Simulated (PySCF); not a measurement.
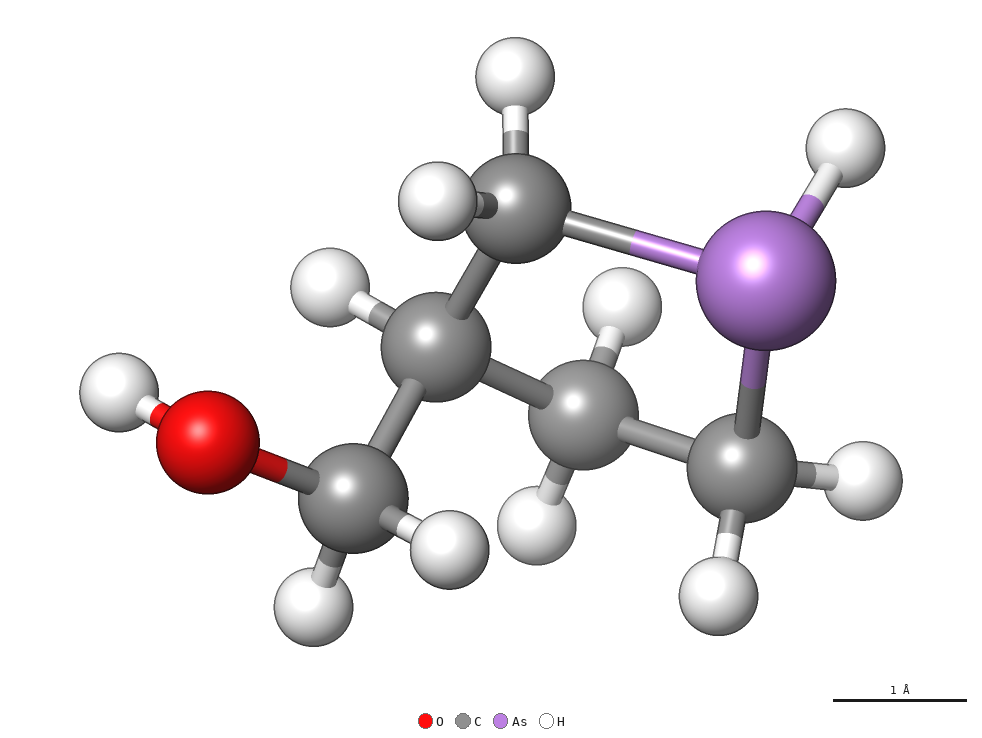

Ball-and-stick drawing of a structure.

The computed structure is the end point of a GFN2-xTB optimisation. No frequency run is at hand to confirm it as a minimum.

What does the picture show?

Formula C5H11AsO. SMILES: `OC[C@@H]1CC[AsH]C1`. Independent rings (smallest set): 1 of 5 members. Among its groups: alcohol. This geometry has C1 symmetry. Coordination: 1 O bent; 5 C tetrahedral; 1 As trigonal pyramidal.

More results for the same structure follow; atom numbers are the same in all pictures, views and colours differ.

**Bond orders**

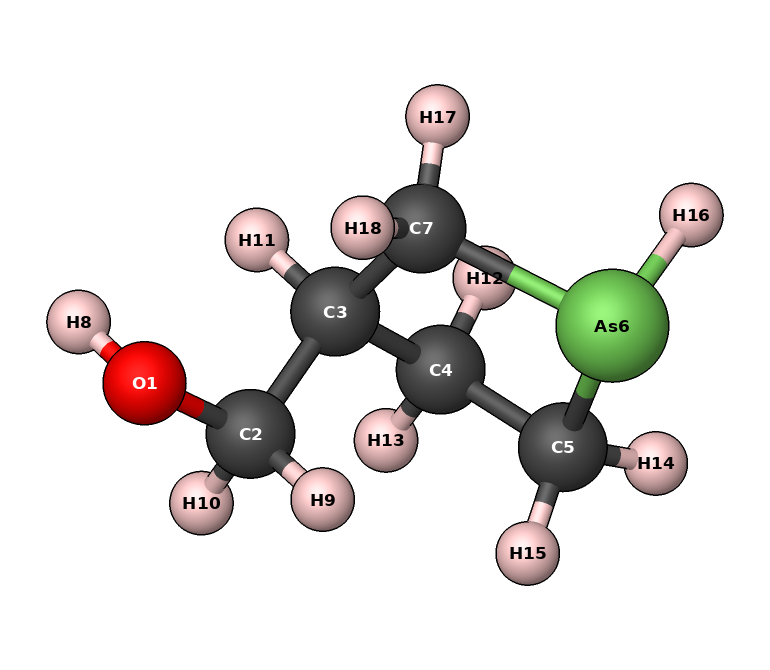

Every bond is drawn as one stick. No frequency run is at hand to confirm it as a minimum. Level of theory: PBE0/pcSseg-1 (PySCF 2.14.0).

List the Mayer bond orders of O1–C2, C2–C3, C3–C4, C3–C7, C4–C5, C5–As6, As6–C7 (bonds between heavy atoms, one of each equivalent set).

```json
{"bond": "O1–C2", "Mayer order": "0.93", "length (Å)": "1.407"}
{"bond": "C2–C3", "Mayer order": "0.98", "length (Å)": "1.532"}
{"bond": "C3–C4", "Mayer order": "1.02", "length (Å)": "1.528"}
{"bond": "C3–C7", "Mayer order": "0.98", "length (Å)": "1.529"}
{"bond": "C4–C5", "Mayer order": "0.99", "length (Å)": "1.523"}
{"bond": "C5–As6", "Mayer order": "1.01", "length (Å)": "1.987"}
{"bond": "As6–C7", "Mayer order": "1.00", "length (Å)": "1.996"}
```

**Ring current**

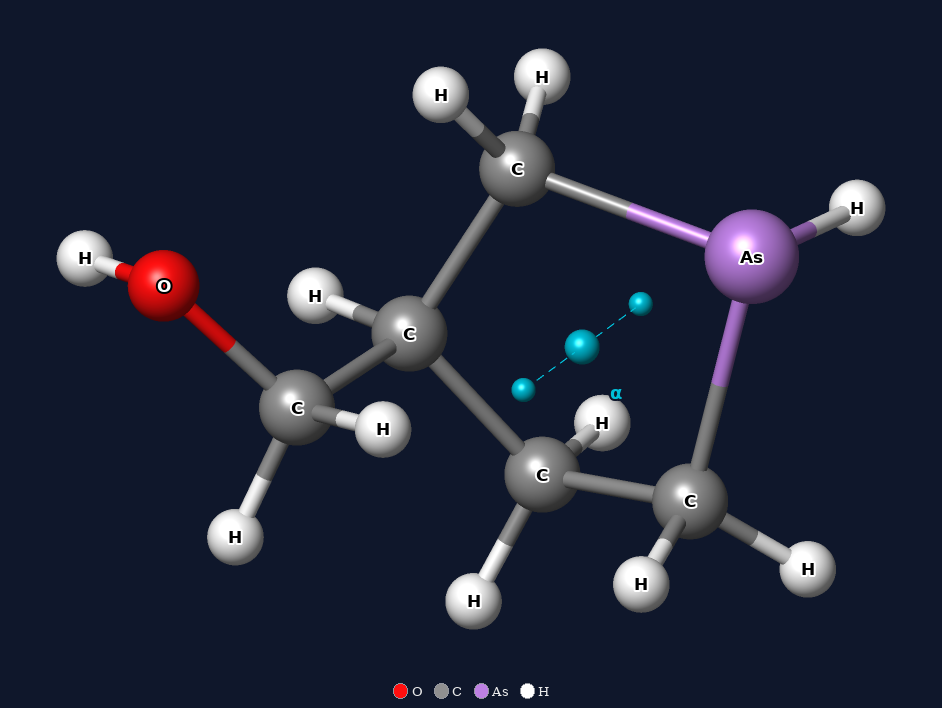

The small points mark where nucleus-independent chemical shifts (NICS) were computed: at the centre of each lettered ring and 1 Å above and below it. No frequency run is at hand to confirm it as a minimum. Level of theory: GIAO PBE0/pcSseg-1 NMR shielding, non-relativistic, gas phase (PySCF 2.14.0).

Give NICS(0), NICS(1) and the out-of-plane component NICS(1)zz for each ring (means of the two sides).

```csv
ring,members,NICS(0),NICS(1),NICS(1)zz
α,C4As,−7.2,−4.6,−5.4
```

Values in ppm.

**What do the values say about the ring currents?**

Ring α: weak, as in a non-aromatic ring. NICS is one index among several.

**Charges**

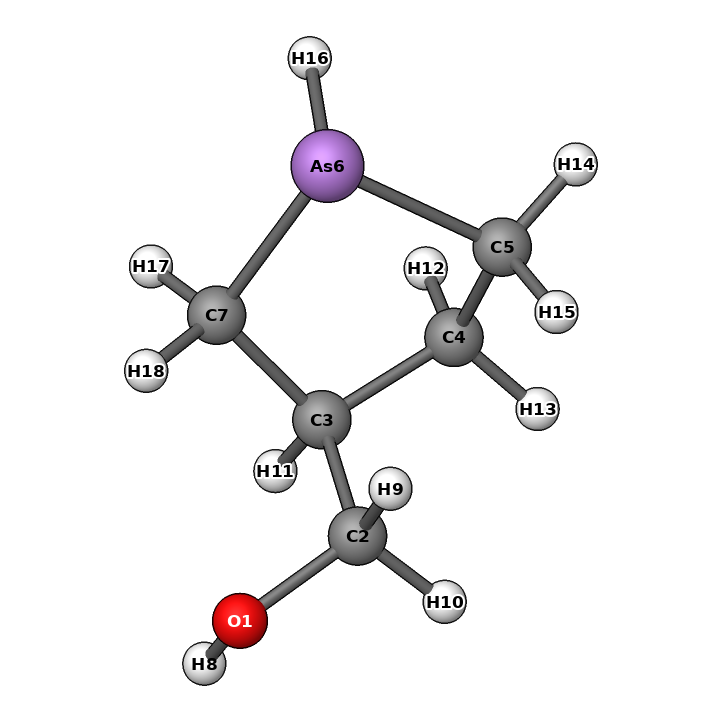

The questions are on Mulliken charges. No frequency run is at hand to confirm it as a minimum. Level of theory: PBE0/pcSseg-1, gas phase (PySCF 2.14.0).

List the Mulliken charges.

```json
{"atom": "O1", "value (e)": "−0.45"}
{"atom": "C2", "value (e)": "0.15"}
{"atom": "C3", "value (e)": "−0.39"}
{"atom": "C4", "value (e)": "−0.14"}
{"atom": "C5", "value (e)": "−0.37"}
{"atom": "As6", "value (e)": "0.09"}
{"atom": "C7", "value (e)": "−0.28"}
{"atom": "H8", "value (e)": "0.22"}
{"atom": "H9", "value (e)": "0.12"}
{"atom": "H10", "value (e)": "0.10"}
{"atom": "H11", "value (e)": "0.11"}
{"atom": "H12", "value (e)": "0.12"}
{"atom": "H13", "value (e)": "0.12"}
{"atom": "H14", "value (e)": "0.14"}
{"atom": "H15", "value (e)": "0.14"}
{"atom": "H16", "value (e)": "0.03"}
{"atom": "H17", "value (e)": "0.14"}
{"atom": "H18", "value (e)": "0.15"}
```

**Electronic properties**

No frequency run is at hand to confirm it as a minimum. Properties computed with PBE0/def2-SVPD, gas phase (PySCF 2.14.0). Excitations: vertical, linear response.

**Give the HOMO energy (Kohn–Sham orbital) at this level.**

−6.86 eV.

**Give the dipole moment at this level.**

2.64 D.

**What is the mean static polarisability?**

92.5 bohr³.

**Estimate the HOMO–LUMO gap.**

7.11 eV.

Mulliken values depend strongly on the basis set and can even reverse the polarity of a bond. The geometry is semi-empirical. Around As such bond lengths and angles can be off by a tenth of an ångström or more and by several degrees, and values that hang on the shape move with them.

Wall time of the runs with 18 atoms in the input: PBE0/pcSseg-1 NMR shielding, 57 s; TDDFT PBE0/def2-SVPD, 79 s. They ran on one thread of Intel Xeon at 2.7 GHz. Each time covers all that its run computed. The hosts were shared with other jobs, which can slow a run.
